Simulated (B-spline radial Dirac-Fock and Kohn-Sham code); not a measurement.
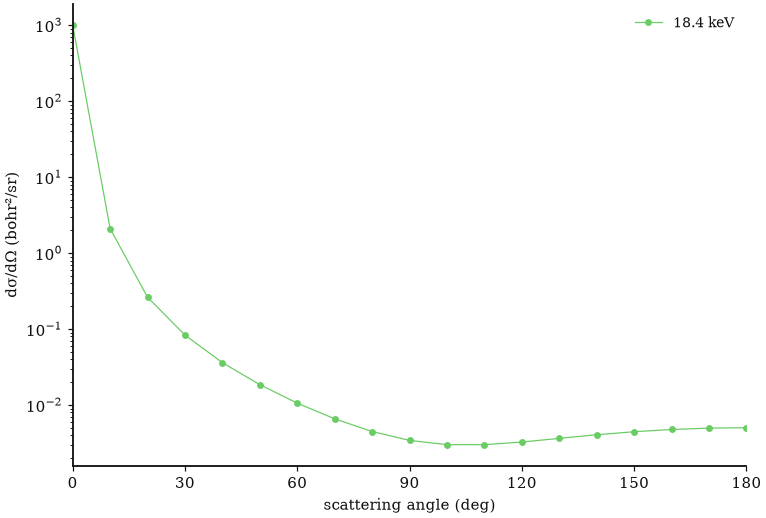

**Figure.** Differential cross section for elastic electron scattering against angle at 18.4 keV, computed at the marked angles. It refers to neutral protactinium. The calculation used Dirac partial waves in the static Dirac–Fock field with Furness–McCarthy exchange, no polarisation or absorption (a radial B-spline solver).

At 18.4 keV the cross section is 1010 bohr²/sr at 0°, 0.0034 at 90° and 0.0050 at 180°, with a minimum near 110°; the integral is 3.21 bohr².
